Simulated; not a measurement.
# 1T-VSeTe monolayer in a perpendicular field

Wanted: the out-of-plane response of the 1T-VSeTe monolayer. A positive field points along +c.

Program: an electronic-structure code. Level of theory: plane-wave DFT, PBE-D3(BJ), built-in PAW (set soft_1); PAW set soft_1. Results are calculated unless marked as measured.

## Step 1: The structure

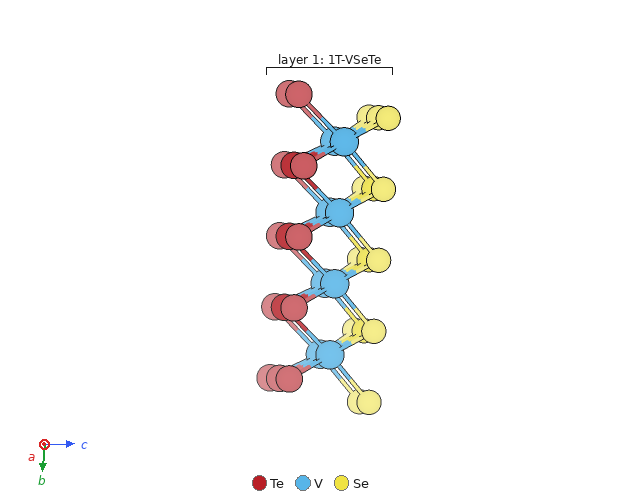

The cell as given, from the side, with the c axis across the page (tellurium red, vanadium blue, selenium yellow). 1×3×1 cells are drawn. Some periodic images of atoms are drawn too.

The cell holds 3 atoms: 1 Te, 1 V and 1 Se. Cell: a = 3.465 Å, b = 3.465 Å, c = 38.182 Å, α = 90.0°, β = 90.0°, γ = 120.0°. Vacuum lies along c.

## Step 2: Relaxing the slab

The starting cell is a guess, so the in-plane lattice and the atoms are relaxed first, with the slab cut off from its images along the normal.

The input, input.yaml:

```yaml
crystal:
  lattice:
    - [3.465, 0.0, 0.0]
    - [-1.7325, 3.0007780241, 0.0]
    - [0.0, 0.0, 38.1820456046]
  atoms:
    - { symbol: Te, position: [0.6666666667, 0.3333333333, 0.4530925393] }
    - { symbol: V, position: [0.0, 0.0, 0.5035363063], spin: 1.0 }
    - { symbol: Se, position: [0.3333333333, 0.6666666667, 0.5469074607] }
  periodic: [true, true, false]
magnetization:
  spin_polarized: true
kpoints:
  mp_grid: { grid: [12, 12, 1] }
hamiltonian:
  xc: pbe
  dispersion: d3bj
  pseudopotentials: { kind: paw, paw: { folder: soft_1 } }
scf:
  occupations: { method: fermi_dirac, width: 0.05 }
  convergence: { dr2_threshold: 1.0e-09 }
relax:
  f_tol: 0.004
  max_steps: 90
  cell: {}
output:
  write_potential: true
  write_density: true
  volumetric_format: npy
```

Command:

```
dft run input.yaml --threads 2 --pin off --max-ram 3072MiB --backend cpu --events-out ev --progress --plain --runs-dir out
```

Numbers of over 12 decimals in the logs are rounded to 6 here.

The log of the run:

```text
Warning: relax.cell: scf.convergence.dr2_threshold = 1e-9 eV is looser than the 1.62626339157e-10 eV advised for a relaxation that steers and ends on the stress (1e-10 eV for each atom of the cell: 3, times the square of relax.cell.stress_2d_tol = 0.05 N/m over 13.6 Å (the atoms' height at the walk's start and 5 Å past either face), 3.681e-2 GPa, over a crystal's default 0.05). What an SCF threshold leaves in a stress goes as its square root, and in the free energy as the threshold itself, and one threshold admits the most on a small cell: [figures from the program's tests cut] Set scf.convergence.dr2_threshold to 1.62626339157e-10 eV or tighter. [rest of the remark cut]
Engine: dft, aarch64-unknown-linux-gnu
Pseudopotentials: kind: paw
Pseudopotential: Te, paw, valence charge 16, recommended cutoff 420 eV (normal), soft_1/Te.paw
Pseudopotential: V, paw, valence charge 13, recommended cutoff 420 eV (normal), soft_1/V.paw
Pseudopotential: Se, paw, valence charge 16, recommended cutoff 420 eV (normal), soft_1/Se.paw
Functional definition: PBE
  parameter kappa = 0.804
  parameter beta = 0.066725
  exchange = pbe_x(kappa = kappa, mu = beta*pi^2/3)
  correlation = pbe_c(beta = beta)
Crystal: 3 atoms, lattice volume = 397.005 Å³
Basis set: ecut = 420 eV, 7729 PW (Γ), exchange–correlation on 48×48×512 points (8 copies of the dense FFT grid, shifted against one another)
Bands: 28, of which v1, the nominal top of the filled ones, is band 23 counted from 1 (22 counted from 0)
Symmetry: 6 space group operations
Space group: P3m1 (ITA 156), of the structure as read, at distance tolerance 7.3e-5 Å
Magnetic group: BNS 156.49 (UNI 1279), of the structure as read, at distance tolerance 7.3e-5 Å
k-points: 19 of 144 (time reversal used)
Non-local potential: Te, projectors of the file, l = 0: 2, l = 1: 2, l = 2: 2, l = 3: 1
Non-local potential: V, projectors of the file, l = 0: 3, l = 1: 2, l = 2: 3, l = 3: 1
Non-local potential: Se, projectors of the file, l = 0: 2, l = 1: 2, l = 2: 3, l = 3: 1
PAW form: soft (Blöchl's): semilocal exchange-correlation on the pseudo side does not see the compensation charge
PAW one-centre angular grid: Te, 590 points (default); XC on 64 Gauss nodes
PAW one-centre angular grid: V, 590 points (default); XC on 64 Gauss nodes
PAW one-centre angular grid: Se, 590 points (default); XC on 64 Gauss nodes
Initial density: superposition of atomic densities (neutral atoms: chi_scale 0, normalization atom)
Starting moments: Σ|m| = 1 μB on 1 of 3 sites
Initial wavefunctions: pseudopotential atomic-orbital guess
Functional: x = pbe(κ = 0.804, μ = 0.219515), c = pbe(β = 0.066725)
SCF iter   1: F=—  HF=-15364.250180 eV  |F-HF|=—  |Δ(HF+E_count)|=         —  Δρ=7.74e-3 (↑7.74e-3 ↓6.53e-3)  dr2=2.42e0  dr2_m=2.12e-2  M=0.778 μB ∫|m|=1.025 μB  β_m=0.30  ethr=3.10e-3  ⟨swp⟩=17.3  Hψ=7826  notcnv=0
Mixer restart at iter 1: flushing history
preconditioner: auto → LDOS  [metal: Δε(μ)=0.071 eV  Ē_g=7.196 eV  σ=0.050 eV  W_gap=0.33  n_scr=22 (ndim 8)  ℏωp=7.7 eV  f_vac=0.793  D(μ)=1.63/eV (n_scr^D=10)]
spin=Collinear: LDOS preconditioning applied to the charge; magnetization (m = ρ↑ − ρ↓) channel mixes plain (no charge-response kernel on spin).
SCF iter   2: F=—  HF=-15363.862334 eV  |F-HF|=—  |Δ(HF+E_count)|=   3.88e-1  Δρ=4.18e-3 (↑4.18e-3 ↓4.06e-3)  dr2=4.78e-1  dr2_m=9.18e-3  M=0.802 μB ∫|m|=1.051 μB  β_m=0.41  ethr=3.10e-3  ⟨swp⟩=3.8  Hψ=2054  notcnv=0
SCF iter   3: F=—  HF=-15363.826810 eV  |F-HF|=—  |Δ(HF+E_count)|=   3.55e-2  Δρ=1.87e-3 (↑1.52e-3 ↓1.87e-3)  dr2=2.47e-2  dr2_m=2.43e-3  M=0.832 μB ∫|m|=1.085 μB  β_m=0.55  ethr=1.06e-3  ⟨swp⟩=4.1  Hψ=1918  notcnv=0
SCF iter   4: F=—  HF=-15363.853323 eV  |F-HF|=—  |Δ(HF+E_count)|=         —  Δρ=1.86e-3 (↑1.86e-3 ↓1.64e-3)  dr2=2.01e-3  dr2_m=1.03e-2  M=0.928 μB ∫|m|=1.229 μB  β_m=0.55  ethr=5.48e-5  ⟨swp⟩=3.9  Hψ=2613  notcnv=0
SCF iter   5: F=—  HF=-15363.858789 eV  |F-HF|=—  |Δ(HF+E_count)|=   5.47e-3  Δρ=1.44e-3 (↑1.44e-3 ↓1.29e-3)  dr2=3.91e-4  dr2_m=6.62e-3  M=0.961 μB ∫|m|=1.288 μB  β_m=0.28  ethr=4.47e-6  ⟨swp⟩=2.9  Hψ=2311  notcnv=0
SCF iter   6: F=—  HF=-15363.859132 eV  |F-HF|=—  |Δ(HF+E_count)|=   3.43e-4  Δρ=7.06e-4 (↑7.06e-4 ↓6.87e-4)  dr2=4.29e-4  dr2_m=1.68e-3  M=0.981 μB ∫|m|=1.331 μB  β_m=0.58  ethr=8.69e-7  ⟨swp⟩=3.2  Hψ=2408  notcnv=0
SCF iter   7: F=—  HF=-15363.859808 eV  |F-HF|=—  |Δ(HF+E_count)|=         —  Δρ=1.56e-4 (↑1.56e-4 ↓1.13e-4)  dr2=3.24e-5  dr2_m=5.17e-5  M=1.018 μB ∫|m|=1.403 μB  β_m=0.58  ethr=8.69e-7  ⟨swp⟩=3.2  Hψ=2509  notcnv=0
SCF iter   8: F=—  HF=-15363.859841 eV  |F-HF|=—  |Δ(HF+E_count)|=   3.28e-5  Δρ=4.97e-5 (↑3.32e-5 ↓4.97e-5)  dr2=6.66e-6  dr2_m=2.22e-6  M=1.020 μB ∫|m|=1.409 μB  β_m=0.79  ethr=7.19e-8  ⟨swp⟩=3.2  Hψ=2174  notcnv=0
SCF iter   9: F=—  HF=-15363.859876 eV  |F-HF|=—  |Δ(HF+E_count)|=   3.47e-5  Δρ=4.23e-5 (↑4.23e-5 ↓1.81e-5)  dr2=3.84e-6  dr2_m=3.15e-6  M=1.020 μB ∫|m|=1.409 μB  β_m=0.75  ethr=1.48e-8  ⟨swp⟩=3.1  Hψ=2348  notcnv=0
SCF iter  10: F=—  HF=-15363.859875 eV  |F-HF|=—  |Δ(HF+E_count)|=   1.36e-7  Δρ=7.21e-6 (↑7.21e-6 ↓2.38e-6)  dr2=1.30e-7  dr2_m=7.54e-8  M=1.020 μB ∫|m|=1.410 μB  β_m=0.88  ethr=8.54e-9  ⟨swp⟩=3.0  Hψ=2155  notcnv=0
SCF iter  11: F=—  HF=-15363.859876 eV  |F-HF|=—  |Δ(HF+E_count)|=   3.15e-7  Δρ=1.51e-6 (↑1.51e-6 ↓1.21e-6)  dr2=1.30e-8  dr2_m=4.50e-9  M=1.020 μB ∫|m|=1.410 μB  β_m=0.86  ethr=2.89e-10  ⟨swp⟩=3.5  Hψ=2393  notcnv=0
SCF iter  12: F=—  HF=-15363.859876 eV  |F-HF|=—  |Δ(HF+E_count)|=   1.20e-8  Δρ=1.00e-6 (↑1.00e-6 ↓7.19e-7)  dr2=1.06e-8  dr2_m=1.73e-9  M=1.020 μB ∫|m|=1.410 μB  β_m=0.74  ethr=2.89e-11  ⟨swp⟩=3.9  Hψ=2552  notcnv=0
SCF iter  13: F=—  HF=-15363.859876 eV  |F-HF|=—  |Δ(HF+E_count)|=  8.04e-10  Δρ=3.06e-7 (↑3.06e-7 ↓1.46e-7)  dr2=7.73e-10  dr2_m=1.25e-10  M=1.020 μB ∫|m|=1.410 μB  β_m=0.83  ethr=2.36e-11  ⟨swp⟩=3.3  Hψ=2200  notcnv=0
SCF iter  14: F=-15363.859876 eV  HF=-15363.859876 eV  |F-HF|=1.78e-10  |Δ(HF+E_count)|=   1.34e-9  Δρ=1.90e-7 (↑1.90e-7 ↓9.83e-8)  dr2=6.27e-10  dr2_m=1.16e-11  M=1.020 μB ∫|m|=1.410 μB  ethr=1.72e-12  ⟨swp⟩=7.9  Hψ=7254  notcnv=0
SCF 1 converged in 14 iterations: F = -15363.859876 eV  dr2 = 6.27e-10
  greatest PAW one-centre occupation: 1.000 electrons in one spin orbital (limit 2), on the Se atom at site 2 (counted from 0), in its partial waves of l = 2
[...]
SCF iter   9: F=—  HF=-15364.088147 eV  |F-HF|=—  |Δ(HF+E_count)|=   7.60e-8  Δρ=3.29e-7 (↑3.29e-7 ↓2.93e-7)  dr2=1.17e-9  dr2_m=2.23e-10  M=0.867 μB ∫|m|=1.121 μB  β_m=0.77  ethr=3.66e-11  ⟨swp⟩=3.3  Hψ=2249  notcnv=0
SCF iter  10: F=-15364.088147 eV  HF=-15364.088147 eV  |F-HF|=8.82e-10  |Δ(HF+E_count)|=   2.26e-9  Δρ=1.21e-7 (↑8.28e-8 ↓1.21e-7)  dr2=1.36e-10  dr2_m=2.58e-11  M=0.867 μB ∫|m|=1.121 μB  ethr=2.22e-12  ⟨swp⟩=9.4  Hψ=8142  notcnv=0
SCF 3 converged in 10 iterations: F = -15364.088147 eV  dr2 = 1.36e-10
relax step   3: F+E_penalty+E_count = -15364.08814653 eV  Δ(F+E_penalty+E_count) = -1.590e-2 eV  max|allowed force component| = 7.224e-2 eV/Å  Δτ_max = 0.0497 Å  P = -0.380 N/m  Ω = 391.235 Å³  energy of the carried Pulay correction = +2.736e-4 eV  fix = [c, alpha, beta]  reactions: c -0.000 N/m  (10 SCF iters, accepted)
[...]
relax step   4: F+E_penalty+E_count = -15364.08903763 eV  Δ(F+E_penalty+E_count) = -8.911e-4 eV  max|allowed force component| = 2.478e-2 eV/Å  Δτ_max = 0.0034 Å  P = -0.107 N/m  Ω = 389.815 Å³  energy of the carried Pulay correction = +3.415e-4 eV  fix = [c, alpha, beta]  reactions: c -0.000 N/m  (9 SCF iters, accepted)
[...]
relax step   5: F+E_penalty+E_count = -15364.08918442 eV  Δ(F+E_penalty+E_count) = -1.468e-4 eV  max|allowed force component| = 1.044e-2 eV/Å  Δτ_max = 0.0010 Å  P = -0.008 N/m  Ω = 388.953 Å³  energy of the carried Pulay correction = +3.829e-4 eV  fix = [c, alpha, beta]  reactions: c -0.000 N/m  (8 SCF iters, accepted)
[...]
relax step   6: F+E_penalty+E_count = -15364.08919852 eV  Δ(F+E_penalty+E_count) = -1.410e-5 eV  max|allowed force component| = 2.438e-3 eV/Å  Δτ_max = 0.0008 Å  P = -0.004 N/m  Ω = 388.801 Å³  energy of the carried Pulay correction = +3.902e-4 eV  fix = [c, alpha, beta]  reactions: c -0.000 N/m  (6 SCF iters, accepted)
Initial wavefunctions: pseudopotential atomic-orbital guess (no wavefunctions were taken with the density)
iter 1 solved again at ethr=5.37e-7 eV; its pass at ethr=3.10e-3 eV (dr2=2.42e-4 eV) is discarded
SCF iter   1: F=—  HF=-15364.088734 eV  |F-HF|=—  |Δ(HF+E_count)|=         —  Δρ=8.24e-6 (↑8.24e-6 ↓6.76e-6)  dr2=7.56e-7  dr2_m=1.17e-8  M=0.848 μB ∫|m|=1.085 μB  β_m=0.65  ethr=5.37e-7  ⟨swp⟩=6.5  Hψ=11730  notcnv=0
spin=Collinear: LDOS preconditioning applied to the charge; magnetization (m = ρ↑ − ρ↓) channel mixes plain (no charge-response kernel on spin).
SCF iter   2: F=—  HF=-15364.088728 eV  |F-HF|=—  |Δ(HF+E_count)|=   6.12e-6  Δρ=4.34e-6 (↑4.34e-6 ↓3.09e-6)  dr2=1.59e-7  dr2_m=2.66e-9  M=0.848 μB ∫|m|=1.085 μB  β_m=0.51  ethr=1.68e-9  ⟨swp⟩=4.2  Hψ=2794  notcnv=0
SCF iter   3: F=—  HF=-15364.088728 eV  |F-HF|=—  |Δ(HF+E_count)|=   1.54e-8  Δρ=1.39e-6 (↑1.15e-6 ↓1.39e-6)  dr2=3.11e-8  dr2_m=2.62e-10  M=0.848 μB ∫|m|=1.085 μB  β_m=0.50  ethr=3.53e-10  ⟨swp⟩=3.1  Hψ=1828  notcnv=0
SCF iter   4: F=—  HF=-15364.088728 eV  |F-HF|=—  |Δ(HF+E_count)|=   6.47e-8  Δρ=5.65e-7 (↑5.29e-7 ↓5.65e-7)  dr2=1.13e-9  dr2_m=3.20e-10  M=0.848 μB ∫|m|=1.085 μB  β_m=0.63  ethr=6.90e-11  ⟨swp⟩=3.1  Hψ=1930  notcnv=0
SCF iter   5: F=—  HF=-15364.088728 eV  |F-HF|=—  |Δ(HF+E_count)|=   5.18e-8  Δρ=2.92e-7 (↑1.93e-7 ↓2.92e-7)  dr2=4.11e-10  dr2_m=8.08e-11  M=0.848 μB ∫|m|=1.085 μB  β_m=0.67  ethr=2.51e-12  ⟨swp⟩=3.4  Hψ=2488  notcnv=0
SCF iter   6: F=-15364.088728 eV  HF=-15364.088728 eV  |F-HF|=4.55e-10  |Δ(HF+E_count)|=   1.63e-8  Δρ=6.95e-8 (↑6.95e-8 ↓5.89e-8)  dr2=9.58e-11  dr2_m=8.46e-12  M=0.848 μB ∫|m|=1.085 μB  ethr=1.00e-12  ⟨swp⟩=13.0  Hψ=8006  notcnv=0
SCF 7 converged in 6 iterations: F = -15364.088728 eV  dr2 = 9.58e-11
relax step   7: F+E_penalty+E_count = -15364.08872800 eV  Δ(F+E_penalty+E_count) = +4.705e-4 eV  max|allowed force component| = 2.375e-3 eV/Å  Δτ_max = 0.0000 Å  P = +0.001 N/m  Ω = 388.801 Å³  fix = [c, alpha, beta]  reactions: c +0.000 N/m  stress off target by 1.42e-3 N/m on what of the cell is left free  SCF on the basis re-selected at this cell (its energy is not comparable with the rows above)  (6 SCF iters)
basis re-selected at this cell: Δ(F+E_penalty+E_count) = +4.705e-4 eV, ΔP = +0.005 N/m vs the last step (what re-selecting the basis moved, of the pressure what is left beyond the Pulay correction that the steps carried, after the strain that the cell walked since its last selection, with what the two solves' SCF thresholds leave and, on support functions, any second-order correction that the steps lacked; it is no m [...]
WARN: The output density's exchange-correlation potential varies sharply where the density is thin. Do not read a vacuum level from v_tot or v_xc, or from such a field of the output density. On a cell that repeats whose density bears no net charge and no dipole along the vacuum's axis use v_es (v_loc + v_h of the components); under efield.dipole_correction with no amplitude use v_es + v_field, which holds any externa [...]
SCF converged after 6 iterations
Magnetization: 0.8481 μB (22.9240 up, 22.0760 down)
Absolute magnetization: 1.0857 μB (∫|ρ↑−ρ↓|, with the PAW one-centre terms)
Spin contamination: 0.0358 ħ² per cell (⟨S²⟩ above its minimum at these occupations)
Per-site moments (μB) at R_I (Å): [(-0.050063, 1.114631), (0.784521, 1.018829), (-0.018797, 1.018829)]
Free energy (F): -15364.088728 eV
Harris-Foulkes:  -15364.088728 eV  (|F-HF|=4.55e-10)
Internal energy: -15364.077748 eV  (E = F + TS)
E sigma→0 (E₀):  -15364.083238 eV
Entropy (-TS):   -0.010980 eV (-3.660 meV/atom)
Fermi energy:    -4.650699 eV
--- Per-component energies (eV) ---
  E_band       = -1501.062673
  E_kinetic    = 579.496726
  E_local      = -146273.748879  (includes V_loc(G=0)·N_el)
  E_nonlocal   = -206.156317
  E_hartree    = 72767.635325
  E_xc         = -322.827378
  E_vxc        = -338.102121  (∫ρ·V_xc dr)
  E_paw        = -7927.672212  (= ΣΔE_a)
  E_vpaw       = -797.823082  (= ΣTr[D̂ρ^β])
  E_aug_tail   = 0.000774  (compensation charges beyond the density's cutoff)
  E_ewald      = 66020.239538
  E_disp       = -1.045326  (pairwise vdW)
  E_smearing   = -0.010980  (= −TS)
  E_closure    = 0.000000  (closes the sum)
  Σ components = -15364.088728   (vs F -15364.088728, Δ=0.00e0)
--- Forces (eV/Å), atoms counted from 1 ---
  atom   1  Te    -0.00000000    -0.00000000    -0.00149057
  atom   2  V      0.00000000     0.00000000     0.00237577
  atom   3  Se    -0.00000000    -0.00000000    -0.00088336
  max |Σ_I F_I| component: 1.84e-6 eV/Å
--- 2D stress c σ (N/m, compression-positive) ---
        0.001423      -0.000000       0.000000
       -0.000000       0.001423       0.000000
        0.000000       0.000000       0.000000
  P = ½ c Tr σ = 0.0014 N/m
--- Band table (eV; the first three rows and the last of 38) ---
  k-point 0 ↑: bands = [... 19 lower, -6.9559, -5.1822, -5.1822, -4.9294, -3.2715, -3.2715, -1.2262, -1.2262, ... 1 higher]
  k-point 1 ↑: bands = [... 19 lower, -6.6497, -5.3788, -5.2800, -4.9861, -3.5765, -3.2736, -1.8314, -1.3769, ... 1 higher]
  k-point 2 ↑: bands = [... 19 lower, -6.5362, -6.1523, -5.4759, -5.0990, -3.9535, -3.3681, -2.6665, -1.6512, ... 1 higher]
  k-point 18 ↓: bands = [... 19 lower, -8.1006, -7.2252, -7.1188, -3.7224, -3.5325, -3.5074, -2.4702, -1.9656, ... 1 higher]
  the weakly bound empty levels are not read free of the cell's end (no_gap_told)
--- Relaxed structure (6 steps of the walk, 6 accepted, 1 SCFs on fresh bases) ---
  F+E_penalty+E_count = -15364.08872800 eV   max|allowed force component| = 2.375e-3 eV/Å   (the final SCF, on the basis selected at the relaxed cell)
  cell:  # Å, volume = 388.8006 Å³
    - [3.429008, 0.0, 0]
    - [-1.714504, 2.969608, 0]
    - [0, 0, 38.1820456046]
  atoms:
    - { symbol: Te, position: [0.666667, 0.333333, 0.456175] }
    - { symbol: V, position: [8.460585455265529e-19, 3.7904985973328533e-19, 0.504341] }
    - { symbol: Se, position: [0.333333, 0.666667, 0.543020] }
```

Run time: 2.2 min. Hardware: 2 threads of Arm Neoverse V2, shared host; peak memory 0.82 GiB; 4.4 min of CPU time.

Relaxation path:

```
step  energy less that of the first step (eV)  largest force component (eV/Å)  volume (Å³)
   1                                   0.0000                          1.6757       397.01
   2                                  -0.2124                          0.4101       394.14
   3                                  -0.2283                          0.0722       391.24
   4                                  -0.2292                          0.0248       389.82
   5                                  -0.2293                          0.0104       388.95
   6                                  -0.2293                          0.0024       388.80
  7*                                  -0.2289                          0.0024       388.80
```

Relaxation steps marked * repeat the geometry before them on a plane-wave basis chosen anew for their cell, so energy and pressure can jump there.

The run keeps the 6 symmetry operations that it works with, so distortions that break them were not tested.

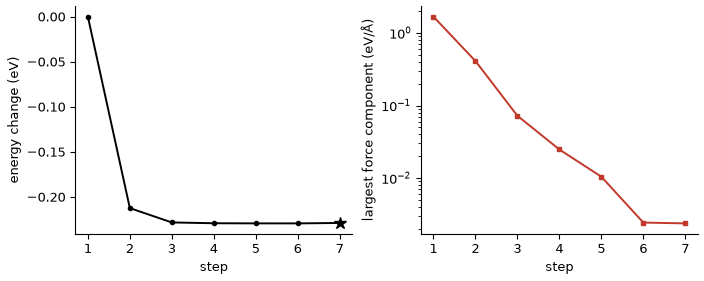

Energy and largest force along the relaxation. Stars mark steps on a basis chosen anew.

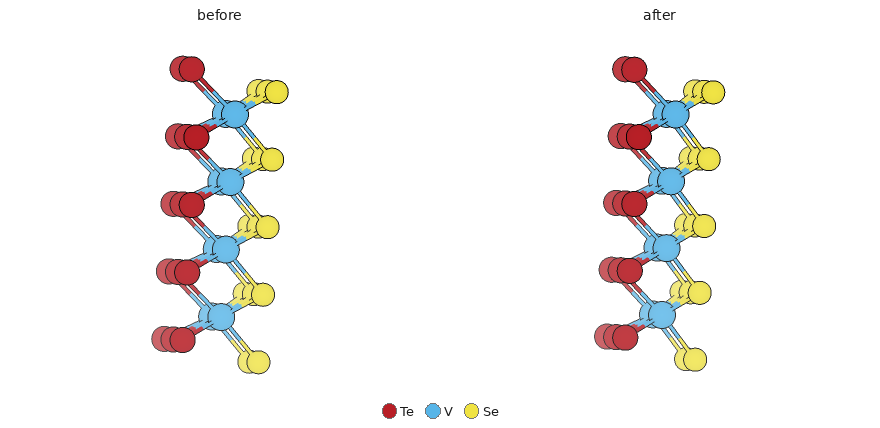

Before and after, at one scale.

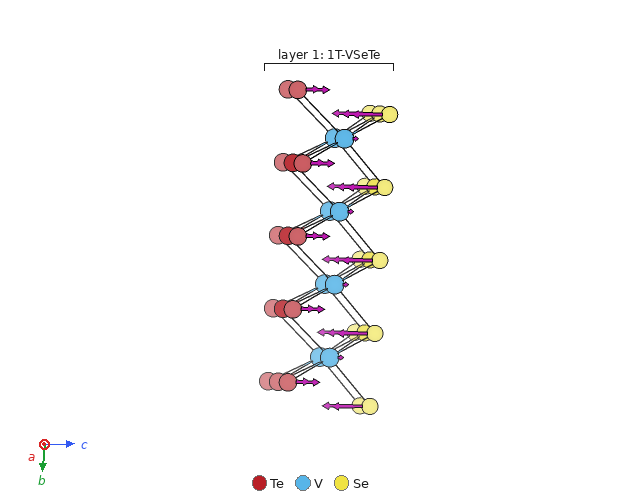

Displacements in the relaxation, exaggerated, measured against the changing cell; the longest in the cell stands for 0.15 Å. 1×3×1 cells are drawn. Some periodic images of atoms are drawn too.

```
cell as run  before  after  change
      a (Å)   3.465  3.429  -1.0 %
      b (Å)   3.465  3.429  -1.0 %
```

The atoms that moved most (Å, along periodic axes as changes of fractional coordinates times the final cell, across vacuum about the mean position):

```
atom     dx     dy      dz  length
 Se3  0.000  0.000  -0.148   0.148
 Te1  0.000  0.000   0.118   0.118
  V2  0.000  0.000   0.031   0.031
```

The relaxed structure:

```xyz
3
Lattice="3.4290 0.0000 0.0000 -1.7145 2.9696 0.0000 0.0000 0.0000 38.1820" Properties=species:S:1:pos:R:3
Te    1.7145    0.9899   17.4177
V     0.0000    0.0000   19.2568
Se    0.0000    1.9797   20.7336
```

This step gave:

```yaml
energy_at_zero_smearing: -15364.0832 eV
total_moment: 0.8481 μB
site_moments: -0.05006, 0.7845, -0.01880 μB
```

Site moment by atom:

```
atom  site moment (μB)
 Te1            -0.050
  V2             0.785
 Se3            -0.019
```

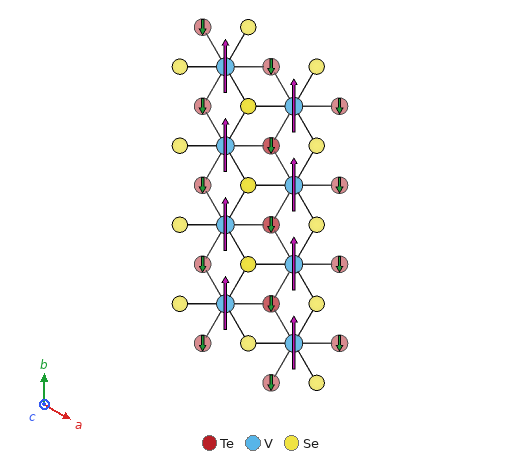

Site moment as arrows, the longest 0.785 μB. Up and down stand for the sign. Arrows give size and sign along the axis of quantisation, drawn up and down the page. Each arrow also spans its atom, so small moments look longer than they are. The two directions have two colours. 1×3×1 cells are drawn. Some periodic images of atoms are drawn too.

The lattice constant a goes from 3.465 to 3.429 Å.

(Continued in part 2 of 2.)

[Logs are printed without paths, hosts, clocks, repeated set-up lines and the standing remarks that a program may print on its own settings, such as how far it seeks lower states.]

[Hosts, paths, dates, database ids (printed as entryN), source tags and the programs' standing remarks are cut or masked in the printed files.]

[Maps of the electrostatic potential energy from the program leave out the sawtooth potential of an applied field or a dipole correction, so their vacuum need not be flat; planar profiles and work functions include it.]
